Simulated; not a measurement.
**AlInSb2: density-of-states calculation**

The run: density-of-states calculation of AlInSb2 (16 atoms in the cell). Method and program: DFT PBE, scalar-relativistic, plane waves, PAW, no spin polarisation.

The structure was made by swapping elements on the sites of another compound; it need not be a known phase. It belongs to a series of runs on one base structure; here: Al and In exchanged on 1 pairs of sites drawn at random in a supercell of the crystal, relaxed. Figures and captions count atoms from 1; the log counts them from 0 in places.

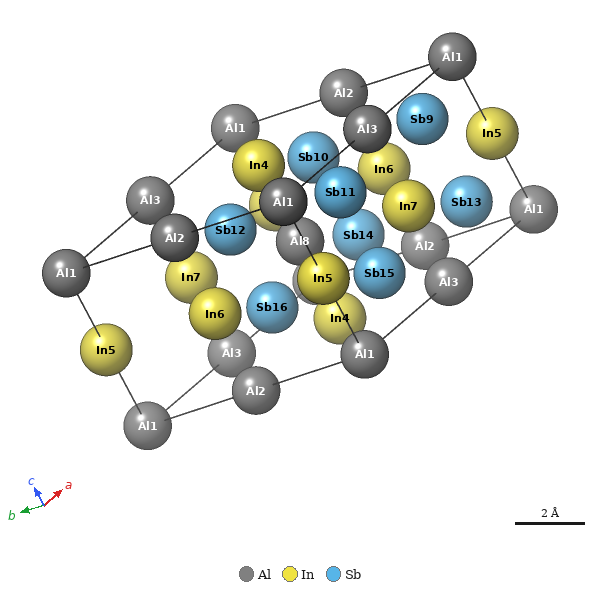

Fig. 1: The structure as given in the input (spheres-only view of the cell of the calculation, seen at an oblique angle; atoms are numbered from 1 in the order of the input). An atom can appear more than once, as a periodic image.

### Summary

| quantity | value |
| --- | --- |
| outcome | converged |
| space group (tolerance 0.01 Å) | C2 (5) |
| electrons treated | 184 |
| free energy | −76419.4204 eV |
| Fermi energy | 6.474 eV |
| gap on the k-point mesh | 0.20 eV |
| pressure | 0.08 GPa |
| largest force (length of the vector) | 0.026 eV/Å |
| hardware | 4 threads of AMD EPYC (Zen 5), 32 GiB of memory available, shared host |
| wall time | 50 s (CPU time 3.3 min) |
| peak memory | 2.9 GiB |

### Input file
```yaml
crystal:
  lattice:
    - [-9.020324, -0.167776, 0.000697]
    - [0.167776, 9.021308, 0.000646]
    - [4.426768, -4.427224, -6.503336]
  atoms:
    - { symbol: Al, position: [0.0005267141, 0.9998206457, 0.0002292131] }
    - { symbol: Al, position: [0.9987355024, 0.4994235795, 0.9990225865] }
    - { symbol: Al, position: [0.5011293796, 0.0015633518, 0.0018419385] }
    - { symbol: In, position: [0.4983720218, 0.501686941, 0.9999394358] }
    - { symbol: In, position: [0.9986593317, 0.0014739261, 0.500382127] }
    - { symbol: In, position: [0.0007544933, 0.5011265881, 0.5016887028] }
    - { symbol: In, position: [0.4989478684, 0.9990952195, 0.4988633229] }
    - { symbol: Al, position: [0.5004019952, 0.4995808724, 0.5001739475] }
    - { symbol: Sb, position: [0.8824195044, 0.1331886964, 0.7672349817] }
    - { symbol: Sb, position: [0.8706970123, 0.6289762289, 0.7582504619] }
    - { symbol: Sb, position: [0.3787089868, 0.1211436358, 0.7594400092] }
    - { symbol: Sb, position: [0.3846954003, 0.6356953611, 0.7503572843] }
    - { symbol: Sb, position: [0.8673461368, 0.1177155513, 0.2334914824] }
    - { symbol: Sb, position: [0.8789597877, 0.6214911003, 0.2412334599] }
    - { symbol: Sb, position: [0.3713767879, 0.1292948854, 0.2424080453] }
    - { symbol: Sb, position: [0.364610291, 0.6152123084, 0.2498773934] }
basis:
  ecutwfc: 420
kpoints:
  mp_grid: { grid: [5, 5, 5] }
hamiltonian:
  xc: pbe
scf:
  occupations: { method: gaussian, width: 0.02 }
  n_extra_bands: 8
output:
  forces: true
  stress: true
  eigenvalues: true
  populations: true
  dos:
    method: { smearing: { sigma: 0.1, scheme: gaussian } }
    projected: true
    de: 0.02
  write_density: true
  write_potential: true
  elf: true
  volumetric_format: npy
```

Launch command:
```bash
dft run input.yaml --threads 4 --pin off --max-ram 9216MiB --backend cpu --events-out ev --progress --plain --runs-dir out
```

### The program's output
```
scf.n_extra_bands = 8 over 92 filled bands (N_el = 184.0): the run solves 100 bands
Engine: dft, x86_64-unknown-linux-gnu
Pseudopotentials: kind: paw
Pseudopotential: Al, paw, valence charge 3, recommended cutoff 420 eV (normal), Al.paw
Pseudopotential: In, paw, valence charge 13, recommended cutoff 420 eV (normal), In.paw
Pseudopotential: Sb, paw, valence charge 15, recommended cutoff 420 eV (normal), Sb.paw
Functional definition: PBE
  parameter kappa = 0.804
  parameter beta = 0.06672455060314922
  exchange = pbe_x(kappa = kappa, mu = beta*pi^2/3)
  correlation = pbe_c(beta = beta)
Crystal: 16 atoms, lattice volume = 528.972 Å³
Basis set: ecut = 420 eV, 10343 PW (Γ), exchange–correlation on 128×128×128 points (8 copies of the dense FFT grid, shifted against one another)
Bands: 100, of which v1, the nominal top of the filled ones, is band 92 counted from 1 (91 counted from 0)
Symmetry: 1 space group operations
Space group: P1 (ITA 1), of the structure as read, at distance tolerance 8.1e-5 Å
k-points: 63 of 125 (time reversal used)
Non-local potential: Al, projectors of the file, l = 0: 2, l = 1: 2, l = 2: 1
Non-local potential: In, projectors of the file, l = 0: 2, l = 1: 2, l = 2: 2, l = 3: 2
Non-local potential: Sb, projectors of the file, l = 0: 2, l = 1: 2, l = 2: 2, l = 3: 2
PAW form: soft (Blöchl's): semilocal exchange-correlation on the pseudo side does not see the compensation charge
PAW one-centre angular grid: Al, 110 points (default); XC on 64 Gauss nodes
PAW one-centre angular grid: In, 590 points (default); XC on 64 Gauss nodes
PAW one-centre angular grid: Sb, 590 points (default); XC on 64 Gauss nodes
Initial density: superposition of atomic densities (neutral atoms: chi_scale 0, normalization atom), corrected by the library's trained network
Initial wavefunctions: pseudopotential atomic-orbital guess
Functional: x = pbe(κ = 0.804, μ = 0.2195149727645171), c = pbe(β = 0.06672455060314922)
SCF iter   1: F=—  HF=-76419.441236 eV  |F-HF|=—  |Δ(HF+E_count)|=         —  Δρ=1.80e-3  dr2=5.31e-2  ethr=1.77e-3  ⟨swp⟩=6.9  Hψ=26085  notcnv=0
preconditioner: auto → Resta (q_TF=auto, 2.288 Å⁻¹)  ε∞=3.6  [insulator: Δε(μ)=0.205 eV  Ē_g=10.156 eV  σ=0.020 eV  W_gap=1.00  n_scr=112 (ndim 8)  ℏωp=16.5 eV  f_vac=0.066  D(μ)=0.00/eV (n_scr^D=0)  ε∞_Penn≈3.6]
SCF iter   2: F=—  HF=-76419.421766 eV  |F-HF|=—  |Δ(HF+E_count)|=   1.95e-2  Δρ=9.94e-4  dr2=1.36e-2  ethr=2.89e-5  ⟨swp⟩=2.7  Hψ=11532  notcnv=0  defer=142
SCF iter   3: F=—  HF=-76419.420190 eV  |F-HF|=—  |Δ(HF+E_count)|=   1.58e-3  Δρ=3.79e-4  dr2=1.11e-3  ethr=7.38e-6  ⟨swp⟩=2.0  Hψ=8538  notcnv=0  defer=142
SCF iter   4: F=—  HF=-76419.420334 eV  |F-HF|=—  |Δ(HF+E_count)|=   1.45e-4  Δρ=1.45e-4  dr2=1.97e-4  ethr=6.02e-7  ⟨swp⟩=2.0  Hψ=9338  notcnv=0  defer=142
SCF iter   5: F=—  HF=-76419.420552 eV  |F-HF|=—  |Δ(HF+E_count)|=   2.17e-4  Δρ=5.32e-5  dr2=1.70e-5  ethr=1.07e-7  ⟨swp⟩=3.0  Hψ=11324  notcnv=0  defer=142
SCF iter   6: F=—  HF=-76419.420354 eV  |F-HF|=—  |Δ(HF+E_count)|=   1.98e-4  Δρ=1.57e-5  dr2=2.34e-6  ethr=9.24e-9  ⟨swp⟩=2.0  Hψ=11343  notcnv=0  defer=142
SCF iter   7: F=—  HF=-76419.420357 eV  |F-HF|=—  |Δ(HF+E_count)|=   2.85e-6  Δρ=4.06e-6  dr2=1.22e-7  ethr=1.27e-9  ⟨swp⟩=2.0  Hψ=10064  notcnv=0  defer=142
SCF iter   8: F=-76419.420357 eV  HF=-76419.420357 eV  |F-HF|=1.09e-8  |Δ(HF+E_count)|=   3.76e-7  Δρ=1.14e-6  dr2=1.02e-8  ethr=5.43e-11  ⟨swp⟩=15.1  Hψ=45032  notcnv=0
SCF 1 converged in 8 iterations: F = -76419.420357 eV  dr2 = 1.02e-8
  greatest PAW one-centre occupation: 0.995 electrons in one spin orbital (limit 2), on the Sb atom at site 10 (counted from 0), in its partial waves of l = 2
SCF converged after 8 iterations
Free energy (F): -76419.420357 eV
Harris-Foulkes:  -76419.420357 eV  (|F-HF|=1.09e-8)
Internal energy: -76419.420357 eV  (E = F + TS)
E sigma→0 (E₀):  -76419.420357 eV
Fermi energy:    6.474422 eV
--- Per-component energies (eV) ---
  E_band       = -1960.408537
  E_kinetic    = 2712.419564
  E_local      = -21530.833412  (includes V_loc(G=0)·N_el)
  E_nonlocal   = 4414.714029
  E_hartree    = 9461.143621
  E_xc         = -2120.436315
  E_vxc        = -1273.815544  (∫ρ·V_xc dr)
  E_paw        = -55103.221151  (= ΣΔE_a)
  E_vpaw       = -5205.175133  (= ΣTr[D̂ρ^β])
  E_aug_tail   = 0.000082  (compensation charges beyond the density's cutoff)
  E_ewald      = -14253.206775
  E_smearing   = -0.000000  (= −TS)
  E_closure    = 0.000000  (closes the sum)
  Σ components = -76419.420357   (vs F -76419.420357, Δ=0.00e0)
--- Forces (eV/Å), atoms counted from 1 ---
  atom   1  Al    -0.00114930    -0.00335245    -0.00098563
  atom   2  Al    -0.00312449    -0.00195148     0.00062318
  atom   3  Al    -0.00119541    -0.00189048     0.00119766
  atom   4  In     0.00178405     0.00009891    -0.00212525
  atom   5  In    -0.00130379     0.00101299     0.00010947
  atom   6  In    -0.00589695     0.00842607    -0.00377559
  atom   7  In     0.00787142    -0.00456296     0.00403721
  atom   8  Al     0.00164546     0.00325855     0.00048275
  atom   9  Sb    -0.00713133     0.01407658    -0.01906820
  atom  10  Sb     0.00834788     0.00166671    -0.01088686
  atom  11  Sb    -0.01127340    -0.00867699    -0.00883977
  atom  12  Sb     0.01042509    -0.01166617    -0.00015894
  atom  13  Sb     0.01612397    -0.00705814     0.01937508
  atom  14  Sb    -0.00861010    -0.01128419     0.01024272
  atom  15  Sb     0.00322591     0.01084781     0.01036853
  atom  16  Sb    -0.00974044     0.01105397    -0.00059640
  max |Σ_I F_I| component: 1.43e-6 eV/Å
--- Stress (GPa, compression-positive) ---
        0.279439      -0.578294      -0.006148
       -0.578294       0.273630       0.005200
       -0.006148       0.005200      -0.303613
  P = ⅓ Tr σ = 0.0832 GPa (0.832 kbar)
--- Band table (eV; the first three rows and the last of 63) ---
  k-point 0: bands = ["-22.1361", "-22.1353", "-22.1271", "-22.1263", "-22.1248", "-22.1243", "-22.1141", "-22.1127", "-22.1114", "-22.1111", "-22.0696", "-22.0686", "-22.0683", "-22.0672", "-22.0659", "-22.0650", "-22.0621", "-22.0616", "-22.0552", "-22.0536", "-22.0524", "-22.0508", "-22.0474", "-22.0465", "-22.0454", "-22.0450", "-22.0435", "-22.0431", "-22.0429", "-22.0426", "-21.9930", "-21.9923", "-21.9903", "-21.9891", "-21.9801", "-21.9793", "-21.9727", "-21.9722", "-21.9683", "-21.9680", "-8.1291", "-8.1175", "-8.1081", "-8.0954", "-8.0947", "-8.0841", "-8.0655", "-8.0591", "-8.0520", "-8.0460", "-8.0390", "-8.0385", "-8.0268", "-8.0198", "-8.0191", "-8.0122", "-8.0073", "-7.9909", "-7.9848", "-7.9782", "-4.1515", "-2.9309", "-2.8935", "-2.8888", "-2.8617", "-2.3720", "-2.3712", "-2.2712", "0.6724", "0.7123", "0.8563", "0.8566", "0.9890", "1.0245", "1.1228", "4.0186", "4.0368", "4.1923", "4.2275", "4.2555", "4.3168", "5.0753", "5.1173", "5.3063", "5.3791", "5.4337", "5.4362", "5.5849", "5.6303", "6.2052", "6.2529", "6.3735", "6.5753", "6.8903", "6.9998", "7.0467", "7.1999", "7.3259", "7.6026", "7.6614"]
  k-point 1: bands = ["-22.1361", "-22.1354", "-22.1270", "-22.1263", "-22.1248", "-22.1243", "-22.1139", "-22.1128", "-22.1114", "-22.1111", "-22.0694", "-22.0686", "-22.0682", "-22.0673", "-22.0659", "-22.0650", "-22.0620", "-22.0616", "-22.0550", "-22.0536", "-22.0523", "-22.0510", "-22.0474", "-22.0466", "-22.0454", "-22.0450", "-22.0435", "-22.0431", "-22.0429", "-22.0427", "-21.9929", "-21.9924", "-21.9902", "-21.9893", "-21.9800", "-21.9793", "-21.9726", "-21.9723", "-21.9682", "-21.9680", "-8.1266", "-8.1169", "-8.1077", "-8.0972", "-8.0920", "-8.0845", "-8.0647", "-8.0593", "-8.0518", "-8.0474", "-8.0403", "-8.0390", "-8.0263", "-8.0206", "-8.0186", "-8.0131", "-8.0073", "-7.9906", "-7.9853", "-7.9792", "-4.0398", "-2.9554", "-2.9177", "-2.9135", "-2.8847", "-2.6561", "-2.3541", "-2.2729", "0.7528", "0.8942", "1.0350", "1.1092", "1.1708", "1.2319", "1.3203", "3.8029", "3.8906", "3.9788", "4.0482", "4.3528", "4.3700", "4.5098", "4.5669", "4.6848", "4.7072", "4.9591", "5.2619", "5.3204", "5.5215", "5.5815", "5.9544", "6.0670", "7.4889", "7.6317", "7.6800", "7.7203", "7.7828", "7.8427", "7.9790", "8.0796"]
  k-point 2: bands = ["-22.1359", "-22.1355", "-22.1268", "-22.1265", "-22.1247", "-22.1244", "-22.1136", "-22.1131", "-22.1114", "-22.1111", "-22.0689", "-22.0687", "-22.0683", "-22.0676", "-22.0658", "-22.0651", "-22.0619", "-22.0617", "-22.0547", "-22.0537", "-22.0522", "-22.0512", "-22.0473", "-22.0466", "-22.0454", "-22.0451", "-22.0436", "-22.0431", "-22.0429", "-22.0427", "-21.9928", "-21.9925", "-21.9899", "-21.9895", "-21.9798", "-21.9796", "-21.9725", "-21.9724", "-21.9682", "-21.9681", "-8.1211", "-8.1171", "-8.1068", "-8.0985", "-8.0892", "-8.0855", "-8.0627", "-8.0603", "-8.0513", "-8.0494", "-8.0423", "-8.0403", "-8.0257", "-8.0221", "-8.0177", "-8.0144", "-8.0073", "-7.9898", "-7.9862", "-7.9809", "-3.7159", "-3.2200", "-2.9848", "-2.9549", "-2.9515", "-2.9128", "-2.3165", "-2.2844", "0.8736", "0.9333", "1.4374", "1.5534", "1.5764", "1.6892", "2.1913", "3.3965", "3.5965", "3.6081", "3.6682", "3.6913", "3.7670", "3.7767", "3.8419", "3.9273", "4.6872", "4.7229", "5.1854", "5.2376", "5.3615", "5.3989", "5.5264", "5.6433", "7.7691", "8.1273", "8.2404", "8.4462", "8.4968", "8.6070", "8.7875", "8.9851"]
  k-point 62: bands = ["-22.1361", "-22.1353", "-22.1270", "-22.1263", "-22.1248", "-22.1243", "-22.1141", "-22.1127", "-22.1114", "-22.1111", "-22.0695", "-22.0686", "-22.0683", "-22.0673", "-22.0659", "-22.0650", "-22.0620", "-22.0616", "-22.0551", "-22.0536", "-22.0523", "-22.0509", "-22.0474", "-22.0466", "-22.0454", "-22.0450", "-22.0435", "-22.0431", "-22.0429", "-22.0426", "-21.9930", "-21.9923", "-21.9904", "-21.9892", "-21.9801", "-21.9793", "-21.9727", "-21.9722", "-21.9683", "-21.9680", "-8.1262", "-8.1109", "-8.1039", "-8.0947", "-8.0917", "-8.0868", "-8.0703", "-8.0634", "-8.0533", "-8.0453", "-8.0403", "-8.0386", "-8.0241", "-8.0220", "-8.0173", "-8.0152", "-8.0088", "-7.9915", "-7.9851", "-7.9791", "-3.8483", "-3.2517", "-2.9115", "-2.9017", "-2.8814", "-2.6886", "-2.4078", "-2.3497", "0.8971", "0.9948", "1.0538", "1.3608", "1.3880", "1.5817", "1.9446", "3.4716", "3.5446", "3.6929", "3.9059", "4.0238", "4.0882", "4.1633", "4.2050", "4.3645", "4.5677", "4.6858", "5.0515", "5.1548", "5.1824", "5.5452", "5.6827", "5.8545", "7.7365", "7.8907", "8.0874", "8.2054", "8.2687", "8.3467", "8.4459", "8.5965"]
--- Löwdin populations: 16 sites ---
  site symbol       q [e]
     0     Al      2.9619
     1     Al      2.9633
     2     Al      2.9633
     3     In     13.0395
     4     In     13.0323
     5     In     13.0335
     6     In     13.0336
     7     Al      2.9553
     8     Sb     14.9561
     9     Sb     14.9667
    10     Sb     14.9465
    11     Sb     14.9560
    12     Sb     14.9561
    13     Sb     14.9465
    14     Sb     14.9668
    15     Sb     14.9562
  spilling = 0.001993 (of n_electrons = 184.000000)
```

### File populations.tsv
```
# site	symbol	l	j	q
# orbitals = lowdin
# n_electrons = 184.000000
# spilling = 0.001993
0	Al	0_3S	-	1.049623
0	Al	1_3P	-	1.912321
1	Al	0_3S	-	1.039610
1	Al	1_3P	-	1.923642
2	Al	0_3S	-	1.039586
2	Al	1_3P	-	1.923672
3	In	0_5S	-	1.183560
3	In	1_5P	-	1.869877
3	In	2_4D	-	9.986067
4	In	0_5S	-	1.184377
4	In	1_5P	-	1.861742
4	In	2_4D	-	9.986149
5	In	0_5S	-	1.191495
5	In	1_5P	-	1.855416
5	In	2_4D	-	9.986632
6	In	0_5S	-	1.191518
6	In	1_5P	-	1.855408
6	In	2_4D	-	9.986634
7	Al	0_3S	-	1.049884
7	Al	1_3P	-	1.905412
8	Sb	0_5S	-	1.473489
8	Sb	1_5P	-	3.489277
8	Sb	2_4D	-	9.993289
9	Sb	0_5S	-	1.479366
9	Sb	1_5P	-	3.494001
9	Sb	2_4D	-	9.993354
10	Sb	0_5S	-	1.470418
10	Sb	1_5P	-	3.482714
10	Sb	2_4D	-	9.993341
11	Sb	0_5S	-	1.474294
11	Sb	1_5P	-	3.488460
11	Sb	2_4D	-	9.993286
12	Sb	0_5S	-	1.473512
12	Sb	1_5P	-	3.489262
12	Sb	2_4D	-	9.993290
13	Sb	0_5S	-	1.470366
13	Sb	1_5P	-	3.482757
13	Sb	2_4D	-	9.993340
14	Sb	0_5S	-	1.479327
14	Sb	1_5P	-	3.494097
14	Sb	2_4D	-	9.993355
15	Sb	0_5S	-	1.474341
15	Sb	1_5P	-	3.488520
15	Sb	2_4D	-	9.993288
```

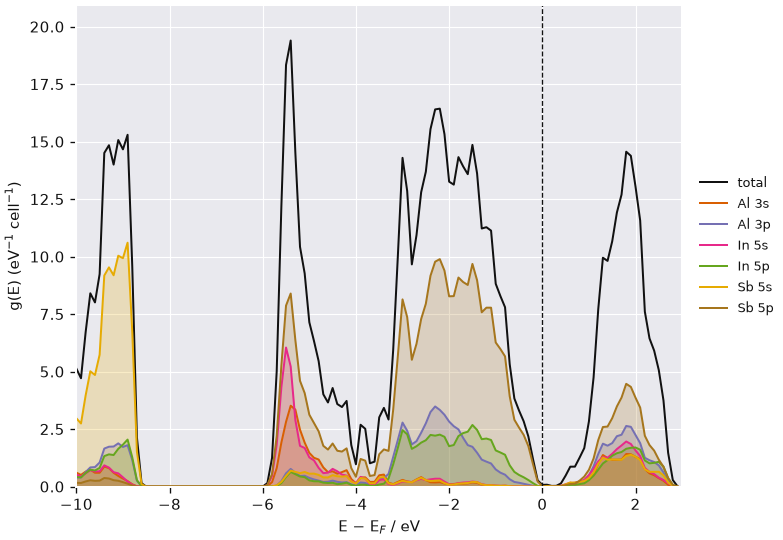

Fig. 2: Density of states (projected on Löwdin-orthogonalised atomic shells), with energies from the Fermi level.

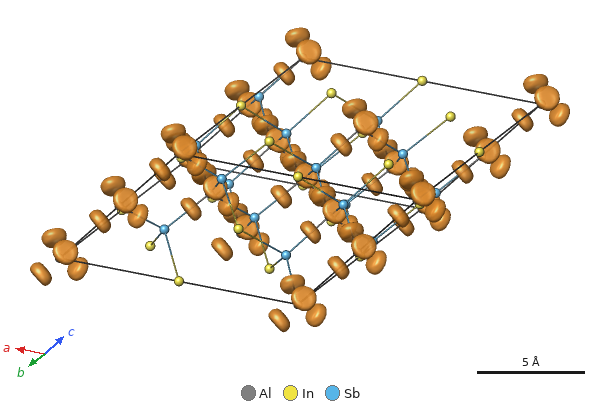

Fig. 3: Isosurface of the ELF at 0.8 (orange), seen at an oblique angle. Core shells and regions of very low density are left out. Sticks mark near contacts. The outline is the cell set on symmetry axes. In–Sb (2.82 Å): the ELF peaks at about 0.65 between the atoms. Core electrons are frozen (PAW), so the fields are smoothed inside the atomic spheres.

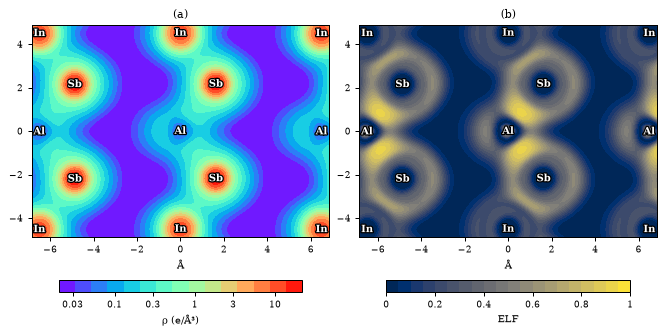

Fig. 4: (a) valence pseudo-density; (b) electron localisation function on the (100) plane of the conventional cell. In–Sb (2.85 Å): ρ is about 0.34 e/Å³ halfway; the ELF peaks at about 0.65 between the atoms. In–Sb (2.85 Å): ρ at the midpoint is about 0.34 e/Å³; the ELF peaks at about 0.65 between the atoms. Away from the nuclei the density in this plane falls to 0.009 e/Å³ at its lowest.
